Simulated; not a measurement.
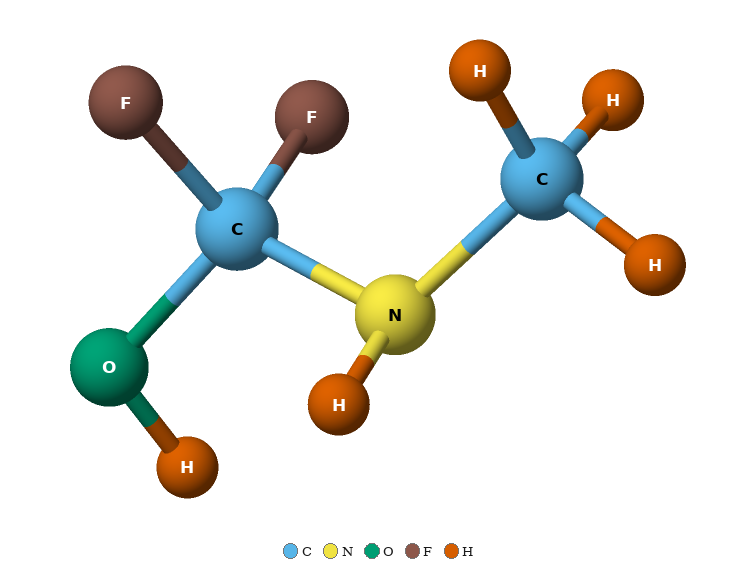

Sticks follow a distance rule. Harmonic vibrations computed with RKS PBE0-D4/def2-TZVP at a stationary point of the same level.

Q: Minimum or transition state?

A: A minimum: no imaginary frequency, and the lowest mode lies at 112 cm⁻¹.

Q: How many vibrational modes are there, and where do they lie?

A: 27 modes: 112, 177, 254, 338, 419, 470, 570, 576, 656, 765, 854, 1018, 1074, 1155, 1166, 1263, 1305, 1366, 1459, 1483, 1498, 1527, 3036, 3124, 3161, 3584, 3853 cm⁻¹.

The PBE0-D4/def2-TZVP vibrational analysis behind this (11 atoms in its input) took 2.6 min on 4 threads (processor not recorded). The program was a development build.
